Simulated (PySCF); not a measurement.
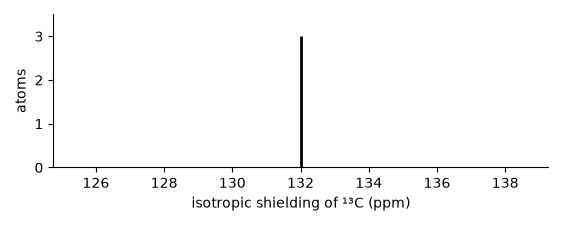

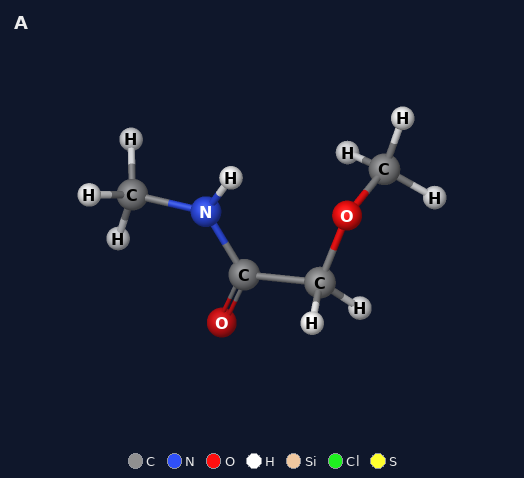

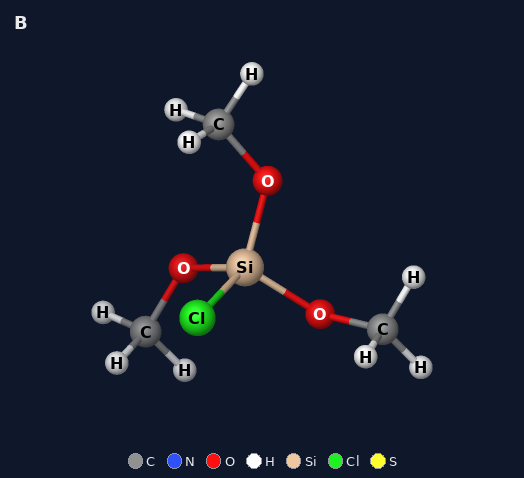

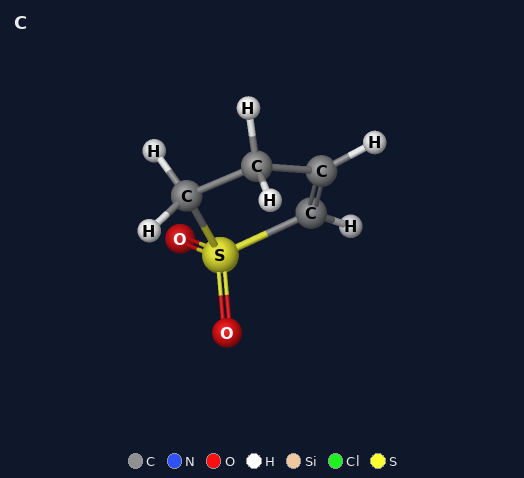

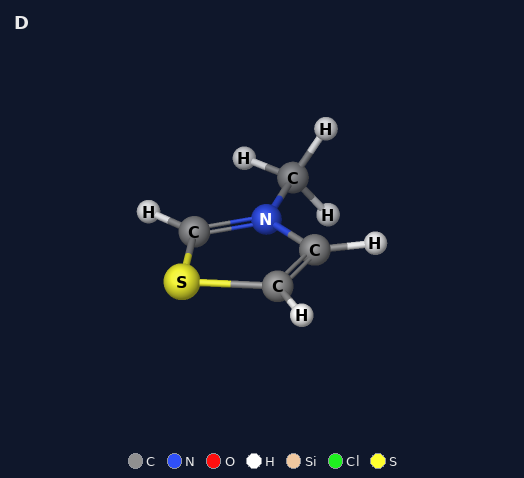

The sticks are computed shieldings of one of the molecules, for one fixed geometry (PBE0-D3(BJ)/def2-SVP) without averaging over rotations. Low shielding means a high chemical shift. Method: GIAO PBE0/pcSseg-1 NMR shielding, non-relativistic, IEF-PCM dimethylsulfoxide (PySCF 2.14.0).

> Which molecule gives this pattern?

B, `CO[Si](Cl)(OC)OC`. Its 3 C atoms give lines at 132.0 (3 atoms) ppm.

Timing: 4 timed runs behind this (PBE0/pcSseg-1 NMR shielding; inputs of 12 to 17 atoms) took 14 to 26 s of wall time each, on one thread (processor not recorded).
